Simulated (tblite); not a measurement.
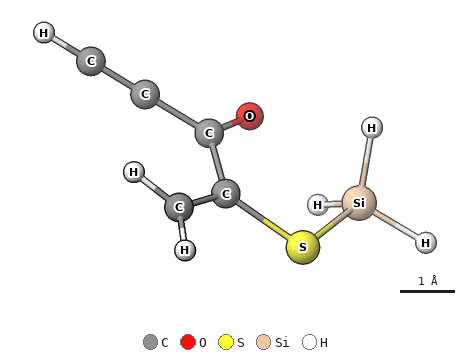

The input geometry (ball-and-stick view, seen at a tilt). Bond lengths as drawn: C–C 1.22 to 1.47 Å, C–H 1.06 to 1.08 Å, C–O 1.27 Å, C–S 1.79 Å, H–Si 1.46 to 1.49 Å and S–Si 2.15 Å.

# Geometry relaxation of C5H6OSSi (part 1 of 2)

The run: geometry relaxation of C5H6OSSi, SMILES C#CC(=O)C(=C)S[SiH3]. Method and program: GFN2-xTB geometry optimisation, gas phase (tblite 0.8.0).

It belongs to a series of runs on one base structure; here: H on C replaced by SSiH3.

The input:
```
{"job": {"kind": "relax", "xc": "GFN2-xTB", "basis": "xTB"}, "charge": 0, "multiplicity": 1}
C      2.877200    -1.383300    -0.477600
C      1.739600    -1.022200    -0.221100
C      0.414700    -0.582700     0.108400
O     -0.560400    -1.401400     0.087300
C      0.209100     0.830400     0.435700
C      1.291600     1.599600     0.401900
S     -1.393600     1.515500     0.833100
Si    -2.775400    -0.132300     0.733800
H      3.860700    -1.698500    -0.700600
H      2.216700     1.099100     0.151300
H      1.271800     2.657300     0.624500
H     -4.068400     0.400800     1.187300
H     -2.837600    -0.734500    -0.591400
H     -2.246600    -1.148500     1.685500
```

The first line tells a small driver script what to run in tblite; the rest is the geometry in Å.

Command:
```bash
OMP_NUM_THREADS=1 python <driver script> task.json out
```

Log:
```
step      E/eV     max force
  0    -617.87344    3.887
  1    -617.91190    4.409
  2    -618.04330    2.641
  3    -618.05131    2.005
  4    -618.10161    0.429
  5    -618.12645    0.482
  6    -618.17800    1.122
  7    -618.21561    0.897
  8    -618.23132    0.383
  9    -618.23966    0.327
 10    -618.24871    0.547
 11    -618.25732    0.545
 12    -618.26500    0.318
 13    -618.26958    0.145
 14    -618.27214    0.159
 15    -618.27403    0.172
 16    -618.27568    0.093
 17    -618.27716    0.119
 18    -618.27853    0.140
 19    -618.27986    0.125
 20    -618.28118    0.127
 21    -618.28229    0.113
 22    -618.28311    0.131
 23    -618.28370    0.088
 24    -618.28419    0.066
 25    -618.28476    0.066
 26    -618.28551    0.106
 27    -618.28651    0.113
 28    -618.28774    0.127
 29    -618.28905    0.137
 30    -618.29015    0.095
 31    -618.29086    0.083
 32    -618.29128    0.056
 33    -618.29160    0.056
 34    -618.29190    0.060
 35    -618.29217    0.067
 36    -618.29242    0.046
 37    -618.29266    0.059
 38    -618.29286    0.051
 39    -618.29301    0.036
 40    -618.29312    0.030
 41    -618.29322    0.031
 42    -618.29331    0.030
 43    -618.29337    0.021
 44    -618.29340    0.017
 45    -618.29344    0.022
 46    -618.29348    0.026
 47    -618.29352    0.023
 48    -618.29354    0.011
 49    -618.29355    0.007
```

Trajectory as extended XYZ (Å, eV, eV/Å), 34 of the 50 frames kept, from step=0 to step=49:
```
14
Properties=species:S:1:pos:R:3:forces:R:3 step=0 energy=-617.87344
C     2.8772   -1.3833   -0.4776   -1.6700   0.4400   0.3670
C     1.7396   -1.0222   -0.2211    1.5830  -0.3680  -0.2250
C     0.4147   -0.5827    0.1084   -3.1050  -2.3340  -0.1460
O    -0.5604   -1.4014    0.0873    2.5960   2.0300  -0.0520
C     0.2091    0.8304    0.4357   -0.5820  -0.0500   0.0470
C     1.2916    1.5996    0.4019    0.6180   0.5870   0.0760
S    -1.3936    1.5155    0.8331    0.6570  -0.1400  -0.2190
Si   -2.7754   -0.1323    0.7338    0.2490  -1.4640   0.3570
H     3.8607   -1.6985   -0.7006   -0.2410   0.0250   0.0230
H     2.2167    1.0991    0.1513    0.1070   0.5170   0.0790
H     1.2718    2.6573    0.6245    0.0520  -0.2340  -0.0750
H    -4.0684    0.4008    1.1873    0.3360   0.1610  -0.1090
H    -2.8376   -0.7345   -0.5914   -0.1270   0.3210  -0.0340
H    -2.2466   -1.1485    1.6855   -0.4720   0.5080  -0.0880
14
Properties=species:S:1:pos:R:3:forces:R:3 step=1 energy=-617.91190
C     2.8534   -1.3770   -0.4724    3.8770  -1.3460  -0.8960
C     1.7622   -1.0274   -0.2243   -4.0540   1.3900   1.0350
C     0.3703   -0.6161    0.1063    2.7370   2.1880  -0.0980
O    -0.5234   -1.3724    0.0865   -2.4640  -2.3180  -0.1640
C     0.2007    0.8297    0.4363    0.6250   0.2640  -0.0930
C     1.3004    1.6080    0.4030   -0.4870  -0.5160   0.0300
S    -1.3843    1.5135    0.8300    0.2400  -0.2240  -0.1600
Si   -2.7718   -0.1532    0.7389    0.1180  -0.7270   0.2170
H     3.8572   -1.6982   -0.7003   -0.8640   0.2570   0.1750
H     2.2182    1.1065    0.1524    0.2230   0.4270   0.0440
H     1.2725    2.6539    0.6234    0.0570   0.1220   0.0030
H    -4.0636    0.4031    1.1857    0.4080   0.0860  -0.1280
H    -2.8394   -0.7299   -0.5919   -0.1150   0.2210  -0.1150
H    -2.2534   -1.1413    1.6842   -0.3020   0.1750   0.1520
14
Properties=species:S:1:pos:R:3:forces:R:3 step=3 energy=-618.05131
C     2.8589   -1.3810   -0.4739    0.9500  -0.3930  -0.2280
C     1.7477   -1.0205   -0.2186   -1.1500   0.4590   0.3490
C     0.3958   -0.5920    0.1046   -1.4980  -1.3270  -0.1260
O    -0.5501   -1.3988    0.0837    1.4550   1.1770  -0.0480
C     0.2087    0.8332    0.4347   -0.2730  -0.2520  -0.0510
C     1.2952    1.6022    0.4038    0.4350   0.3690   0.0400
S    -1.3785    1.5082    0.8263    0.1640  -0.2580  -0.1440
Si   -2.7689   -0.1694    0.7428    0.1290  -0.4690   0.0090
H     3.8501   -1.6965   -0.6992   -0.4700   0.1090   0.0840
H     2.2231    1.1162    0.1534    0.1780   0.3910   0.0460
H     1.2737    2.6554    0.6233    0.0200  -0.0710  -0.0250
H    -4.0544    0.4052    1.1829    0.3730   0.0850  -0.1090
H    -2.8421   -0.7247   -0.5946   -0.1180   0.1970  -0.1320
H    -2.2599   -1.1380    1.6886   -0.1950  -0.0180   0.3340
14
Properties=species:S:1:pos:R:3:forces:R:3 step=4 energy=-618.10161
C     2.8602   -1.3825   -0.4743   -0.0580  -0.0650   0.0040
C     1.7427   -1.0176   -0.2163   -0.2500   0.1510   0.1270
C     0.3849   -0.6007    0.1033   -0.2720  -0.1890  -0.0640
O    -0.5406   -1.3918    0.0828    0.1910   0.1200  -0.0690
C     0.2074    0.8318    0.4341    0.0510  -0.0870  -0.0730
C     1.2983    1.6046    0.4044    0.1000   0.0680   0.0290
S    -1.3758    1.5050    0.8243    0.0680  -0.2570  -0.1240
Si   -2.7672   -0.1768    0.7437    0.1110  -0.2940  -0.0370
H     3.8459   -1.6957   -0.6986   -0.2730   0.0530   0.0430
H     2.2255    1.1214    0.1540    0.2140   0.3480   0.0330
H     1.2741    2.6549    0.6230    0.0130   0.0190  -0.0020
H    -4.0495    0.4063    1.1814    0.3650   0.0730  -0.1050
H    -2.8436   -0.7220   -0.5961   -0.1130   0.1640  -0.1520
H    -2.2629   -1.1373    1.6921   -0.1480  -0.1050   0.3890
14
Properties=species:S:1:pos:R:3:forces:R:3 step=6 energy=-618.17800
C     2.8373   -1.3856   -0.4702   -0.5050   0.1130   0.1150
C     1.7257   -1.0033   -0.2034    0.3020  -0.1560  -0.0940
C     0.3686   -0.6068    0.0958    0.7450   0.6850   0.0620
O    -0.5371   -1.3950    0.0736   -0.9320  -0.6230  -0.0430
C     0.2157    0.8256    0.4257    0.2870   0.1370  -0.0610
C     1.3076    1.6097    0.4079   -0.1560  -0.1740  -0.0280
S    -1.3636    1.4748    0.8084   -0.1900  -0.1200  -0.0290
Si   -2.7518   -0.2224    0.7437    0.1980   0.0930  -0.1350
H     3.8161   -1.6903   -0.6942    0.0470  -0.0440  -0.0170
H     2.2514    1.1654    0.1584    0.1980   0.1520   0.0060
H     1.2758    2.6573    0.6227   -0.0850   0.1300   0.0580
H    -4.0048    0.4160    1.1685    0.2060   0.0610  -0.0460
H    -2.8575   -0.7010   -0.6143   -0.0770   0.0140  -0.1860
H    -2.2842   -1.1448    1.7353   -0.0380  -0.2680   0.4000
14
Properties=species:S:1:pos:R:3:forces:R:3 step=7 energy=-618.21561
C     2.8169   -1.3879   -0.4664   -0.3540   0.0830   0.0830
C     1.7131   -0.9938   -0.1943    0.3370  -0.2740  -0.1600
C     0.3616   -0.6065    0.0912    0.5680   0.5260   0.1080
O    -0.5435   -1.4015    0.0660   -0.8190  -0.3660   0.0040
C     0.2258    0.8229    0.4184    0.1160   0.1150  -0.0250
C     1.3136    1.6119    0.4099   -0.0100  -0.0390  -0.0590
S    -1.3579    1.4498    0.7959   -0.2440   0.0300   0.0280
Si   -2.7358   -0.2559    0.7412    0.2460   0.1400  -0.1120
H     3.7935   -1.6870   -0.6911    0.1800  -0.0850  -0.0400
H     2.2746    1.2017    0.1618    0.0940   0.0370   0.0070
H     1.2752    2.6613    0.6236   -0.1560   0.0860   0.0730
H    -3.9670    0.4246    1.1578    0.1150   0.0390  -0.0140
H    -2.8695   -0.6849   -0.6316   -0.0430  -0.0650  -0.1390
H    -2.3013   -1.1553    1.7755   -0.0300  -0.2260   0.2450
14
Properties=species:S:1:pos:R:3:forces:R:3 step=9 energy=-618.23966
C     2.8037   -1.3914   -0.4640    0.1820  -0.0900  -0.0450
C     1.7054   -0.9957   -0.1918   -0.0950  -0.1850  -0.0630
C     0.3594   -0.6033    0.0915   -0.1070  -0.0640   0.0460
O    -0.5614   -1.4016    0.0619   -0.0700   0.3120   0.0670
C     0.2341    0.8251    0.4129   -0.1040   0.0200   0.0220
C     1.3198    1.6154    0.4090    0.0780   0.1400  -0.0380
S    -1.3614    1.4351    0.7881   -0.0170   0.1410   0.0240
Si   -2.7142   -0.2776    0.7363    0.1470  -0.0400  -0.0060
H     3.7830   -1.6876   -0.6901    0.1140  -0.0680  -0.0230
H     2.2938    1.2286    0.1647   -0.0210  -0.0140   0.0160
H     1.2676    2.6665    0.6271   -0.1550   0.0010   0.0490
H    -3.9349    0.4319    1.1496    0.1120  -0.0150  -0.0140
H    -2.8796   -0.6762   -0.6482   -0.0010  -0.0800  -0.0120
H    -2.3159   -1.1697    1.8108   -0.0650  -0.0560  -0.0230
14
Properties=species:S:1:pos:R:3:forces:R:3 step=10 energy=-618.24871
C     2.8045   -1.3945   -0.4644    0.2660  -0.1140  -0.0650
C     1.7035   -1.0045   -0.1948   -0.2320  -0.1160  -0.0080
C     0.3592   -0.6014    0.0942   -0.3210  -0.2360  -0.0200
O    -0.5736   -1.3935    0.0633    0.2330   0.4870   0.0870
C     0.2346    0.8283    0.4123   -0.0480   0.0210   0.0310
C     1.3221    1.6193    0.4069   -0.0250   0.0840  -0.0090
S    -1.3655    1.4371    0.7878    0.1400   0.1280   0.0000
Si   -2.7027   -0.2814    0.7338    0.0510  -0.1370   0.0250
H     3.7863   -1.6908   -0.6910    0.0200  -0.0440  -0.0050
H     2.2983    1.2336    0.1658   -0.0560   0.0040   0.0200
H     1.2595    2.6687    0.6303   -0.1100   0.0050   0.0290
H    -3.9238    0.4332    1.1474    0.1330  -0.0410  -0.0230
H    -2.8820   -0.6778   -0.6534    0.0200  -0.0610   0.0550
H    -2.3210   -1.1769    1.8197   -0.0710   0.0200  -0.1150
14
Properties=species:S:1:pos:R:3:forces:R:3 step=12 energy=-618.26500
C     2.8090   -1.4026   -0.4660    0.0080  -0.0270  -0.0080
C     1.6965   -1.0306   -0.2032   -0.1420  -0.0290   0.0220
C     0.3554   -0.5978    0.0980   -0.1340  -0.0890  -0.0970
O    -0.5968   -1.3636    0.0709    0.2050   0.2310   0.0760
C     0.2363    0.8361    0.4127    0.0250  -0.0550   0.0120
C     1.3225    1.6284    0.4028   -0.0240   0.0570   0.0460
S    -1.3654    1.4473    0.7872    0.2240  -0.0120  -0.0280
Si   -2.6792   -0.2932    0.7296   -0.0480  -0.0840   0.0070
H     3.7946   -1.6997   -0.6932   -0.1280  -0.0090   0.0250
H     2.3024    1.2428    0.1689   -0.1130   0.0570   0.0250
H     1.2386    2.6743    0.6376   -0.0100   0.0080  -0.0160
H    -3.8962    0.4330    1.1421    0.1110  -0.0600  -0.0240
H    -2.8848   -0.6849   -0.6592    0.0530  -0.0400   0.1160
H    -2.3335   -1.1899    1.8296   -0.0270   0.0520  -0.1570
14
Properties=species:S:1:pos:R:3:forces:R:3 step=13 energy=-618.26958
C     2.8083   -1.4052   -0.4662   -0.1160   0.0110   0.0170
C     1.6922   -1.0392   -0.2052   -0.0390  -0.0120   0.0030
C     0.3536   -0.5963    0.0968    0.0630   0.0590  -0.0690
O    -0.6019   -1.3520    0.0746   -0.0020  -0.0020   0.0520
C     0.2382    0.8374    0.4128    0.0540  -0.0450  -0.0060
C     1.3218    1.6321    0.4027    0.0000   0.0430   0.0500
S    -1.3601    1.4493    0.7860    0.1280  -0.0660  -0.0160
Si   -2.6727   -0.2997    0.7285   -0.0110   0.0230  -0.0190
H     3.7938   -1.7025   -0.6932   -0.1270  -0.0130   0.0260
H     2.3017    1.2480    0.1705   -0.0810   0.0550   0.0150
H     1.2321    2.6763    0.6395    0.0070   0.0300  -0.0150
H    -3.8843    0.4318    1.1397    0.0620  -0.0420  -0.0110
H    -2.8848   -0.6875   -0.6589    0.0560  -0.0520   0.0850
H    -2.3384   -1.1929    1.8301    0.0060   0.0090  -0.1110
14
Properties=species:S:1:pos:R:3:forces:R:3 step=15 energy=-618.27403
C     2.8019   -1.4076   -0.4656   -0.1110   0.0080   0.0130
C     1.6846   -1.0459   -0.2062    0.0180   0.0110  -0.0260
C     0.3532   -0.5934    0.0927    0.0750   0.0790   0.0180
O    -0.6063   -1.3422    0.0798   -0.1160  -0.1260   0.0150
C     0.2433    0.8368    0.4120    0.0570   0.0310  -0.0190
C     1.3218    1.6377    0.4053    0.0020   0.0120   0.0280
S    -1.3499    1.4459    0.7837   -0.0370  -0.0470   0.0180
Si   -2.6656   -0.3057    0.7265    0.0650   0.1020  -0.0250
H     3.7852   -1.7056   -0.6917   -0.0530  -0.0380   0.0120
H     2.2995    1.2575    0.1727    0.0340   0.0250  -0.0080
H     1.2267    2.6804    0.6406    0.0020   0.0650   0.0050
H    -3.8692    0.4295    1.1366   -0.0240   0.0060   0.0130
H    -2.8826   -0.6918   -0.6559    0.0470  -0.0760  -0.0030
H    -2.3432   -1.1960    1.8275    0.0420  -0.0520  -0.0400
14
Properties=species:S:1:pos:R:3:forces:R:3 step=16 energy=-618.27568
C     2.7977   -1.4088   -0.4654   -0.0470  -0.0140  -0.0030
C     1.6808   -1.0480   -0.2071   -0.0060   0.0280  -0.0250
C     0.3532   -0.5919    0.0912   -0.0190   0.0110   0.0470
O    -0.6089   -1.3398    0.0825   -0.0540  -0.0760   0.0030
C     0.2464    0.8370    0.4113    0.0110   0.0490  -0.0130
C     1.3222    1.6408    0.4072    0.0190   0.0160   0.0110
S    -1.3462    1.4434    0.7832   -0.0650   0.0000   0.0290
Si   -2.6613   -0.3053    0.7251    0.0640   0.0660  -0.0090
H     3.7798   -1.7079   -0.6907   -0.0200  -0.0490   0.0050
H     2.2991    1.2619    0.1734    0.0720   0.0210  -0.0120
H     1.2247    2.6837    0.6410    0.0010   0.0550   0.0110
H    -3.8639    0.4286    1.1358   -0.0440   0.0240   0.0170
H    -2.8802   -0.6957   -0.6543    0.0420  -0.0760  -0.0330
H    -2.3439   -1.1984    1.8246    0.0480  -0.0560  -0.0280
14
Properties=species:S:1:pos:R:3:forces:R:3 step=18 energy=-618.27853
C     2.7899   -1.4121   -0.4656    0.0390  -0.0430  -0.0220
C     1.6735   -1.0506   -0.2104   -0.0450   0.0520  -0.0040
C     0.3507   -0.5896    0.0917   -0.1170  -0.0620   0.0450
O    -0.6144   -1.3372    0.0881    0.0740   0.0470  -0.0010
C     0.2509    0.8401    0.4099   -0.0650   0.0330   0.0110
C     1.3239    1.6473    0.4107    0.0330   0.0140  -0.0210
S    -1.3432    1.4419    0.7850   -0.0280   0.0930   0.0300
Si   -2.6519   -0.3005    0.7222   -0.0270  -0.0650   0.0100
H     3.7708   -1.7151   -0.6889   -0.0020  -0.0530  -0.0030
H     2.3011    1.2691    0.1739    0.0650   0.0430   0.0000
H     1.2211    2.6918    0.6425    0.0160  -0.0090   0.0060
H    -3.8586    0.4278    1.1357   -0.0190   0.0240   0.0010
H    -2.8729   -0.7080   -0.6524    0.0350  -0.0440  -0.0310
H    -2.3414   -1.2053    1.8155    0.0410  -0.0300  -0.0210
14
Properties=species:S:1:pos:R:3:forces:R:3 step=19 energy=-618.27986
C     2.7862   -1.4144   -0.4661    0.0310  -0.0410  -0.0190
C     1.6699   -1.0509   -0.2125   -0.0290   0.0490   0.0070
C     0.3482   -0.5888    0.0933   -0.0760  -0.0320   0.0190
O    -0.6169   -1.3363    0.0908    0.0800   0.0700   0.0050
C     0.2517    0.8428    0.4096   -0.0630   0.0160   0.0240
C     1.3252    1.6504    0.4118    0.0160  -0.0010  -0.0320
S    -1.3431    1.4438    0.7869   -0.0010   0.1020   0.0220
Si   -2.6481   -0.2989    0.7210   -0.0730  -0.1010   0.0090
H     3.7668   -1.7202   -0.6881   -0.0120  -0.0480  -0.0040
H     2.3037    1.2732    0.1740    0.0310   0.0530   0.0100
H     1.2198    2.6957    0.6434    0.0260  -0.0420   0.0000
H    -3.8573    0.4280    1.1358    0.0080   0.0100  -0.0120
H    -2.8682   -0.7155   -0.6523    0.0300  -0.0200  -0.0130
H    -2.3387   -1.2095    1.8102    0.0340  -0.0150  -0.0150
14
Properties=species:S:1:pos:R:3:forces:R:3 step=21 energy=-618.28229
C     2.7781   -1.4206   -0.4674   -0.0310  -0.0180  -0.0010
C     1.6634   -1.0485   -0.2159    0.0390   0.0240   0.0160
C     0.3426   -0.5857    0.0970    0.0710   0.0830  -0.0280
O    -0.6202   -1.3334    0.0958    0.0020   0.0370   0.0160
C     0.2512    0.8490    0.4102   -0.0090  -0.0030   0.0330
C     1.3278    1.6553    0.4120   -0.0340  -0.0260  -0.0300
S    -1.3432    1.4513    0.7911   -0.0010   0.0170   0.0010
Si   -2.6445   -0.3020    0.7189   -0.0610  -0.0450  -0.0010
H     3.7578   -1.7324   -0.6869   -0.0280  -0.0390  -0.0070
H     2.3107    1.2853    0.1750   -0.0360   0.0350   0.0160
H     1.2190    2.7006    0.6450    0.0300  -0.0530  -0.0070
H    -3.8529    0.4291    1.1349    0.0270  -0.0190  -0.0280
H    -2.8583   -0.7297   -0.6534    0.0150   0.0130   0.0090
H    -2.3323   -1.2189    1.8016    0.0170  -0.0050   0.0110
14
Properties=species:S:1:pos:R:3:forces:R:3 step=22 energy=-618.28311
C     2.7747   -1.4234   -0.4680   -0.0400  -0.0120   0.0030
C     1.6616   -1.0466   -0.2164    0.0520   0.0180   0.0140
C     0.3416   -0.5831    0.0976    0.0880   0.0930  -0.0260
O    -0.6206   -1.3312    0.0977   -0.0210   0.0180   0.0130
C     0.2506    0.8510    0.4111    0.0070   0.0030   0.0250
C     1.3281    1.6564    0.4112   -0.0390  -0.0180  -0.0170
S    -1.3434    1.4542    0.7924   -0.0190  -0.0340  -0.0040
Si   -2.6447   -0.3052    0.7183   -0.0110   0.0030  -0.0020
H     3.7537   -1.7375   -0.6867   -0.0230  -0.0410  -0.0100
H     2.3129    1.2910    0.1758   -0.0420   0.0080   0.0090
H     1.2197    2.7008    0.6454    0.0200  -0.0260  -0.0030
H    -3.8502    0.4293    1.1337    0.0100  -0.0230  -0.0250
H    -2.8547   -0.7339   -0.6540    0.0070   0.0150   0.0050
H    -2.3299   -1.2223    1.7997    0.0100  -0.0050   0.0190
14
Properties=species:S:1:pos:R:3:forces:R:3 step=24 energy=-618.28419
C     2.7702   -1.4281   -0.4689   -0.0010  -0.0200  -0.0030
C     1.6609   -1.0427   -0.2159    0.0240   0.0250   0.0090
C     0.3426   -0.5772    0.0972    0.0120   0.0180   0.0060
O    -0.6201   -1.3259    0.1005    0.0070   0.0140  -0.0060
C     0.2496    0.8537    0.4134   -0.0020   0.0220   0.0000
C     1.3270    1.6576    0.4096   -0.0090   0.0260   0.0100
S    -1.3446    1.4555    0.7937   -0.0330  -0.0570  -0.0010
Si   -2.6447   -0.3092    0.7177    0.0570   0.0240   0.0040
H     3.7475   -1.7462   -0.6870   -0.0040  -0.0470  -0.0150
H     2.3134    1.2978    0.1771   -0.0210  -0.0390  -0.0110
H     1.2213    2.7002    0.6458   -0.0020   0.0380   0.0090
H    -3.8468    0.4284    1.1309   -0.0240  -0.0180  -0.0140
H    -2.8501   -0.7380   -0.6546   -0.0020   0.0130  -0.0060
H    -2.3267   -1.2265    1.7984   -0.0010   0.0020   0.0190
14
Properties=species:S:1:pos:R:3:forces:R:3 step=25 energy=-618.28476
C     2.7680   -1.4312   -0.4695    0.0230  -0.0250  -0.0070
C     1.6613   -1.0399   -0.2154    0.0020   0.0280   0.0070
C     0.3438   -0.5733    0.0971   -0.0370  -0.0320   0.0240
O    -0.6195   -1.3223    0.1020    0.0350   0.0150  -0.0180
C     0.2488    0.8557    0.4149   -0.0120   0.0280  -0.0130
C     1.3260    1.6590    0.4090    0.0120   0.0490   0.0230
S    -1.3462    1.4547    0.7945   -0.0220  -0.0330   0.0030
Si   -2.6434   -0.3101    0.7174    0.0570   0.0020   0.0060
H     3.7441   -1.7523   -0.6876    0.0030  -0.0490  -0.0160
H     2.3124    1.3000    0.1774   -0.0110  -0.0520  -0.0190
H     1.2222    2.7009    0.6463   -0.0110   0.0640   0.0130
H    -3.8460    0.4271    1.1290   -0.0280  -0.0190  -0.0110
H    -2.8475   -0.7400   -0.6548   -0.0040   0.0140  -0.0070
H    -2.3248   -1.2285    1.7977   -0.0070   0.0100   0.0140
```

Timing: the GFN2-xTB geometry optimisation behind this (14 atoms in its input) needed 0.61 s on one thread of Arm Neoverse N1, with a peak memory of 0.18 GiB. The host was shared with other jobs, which can slow a run.
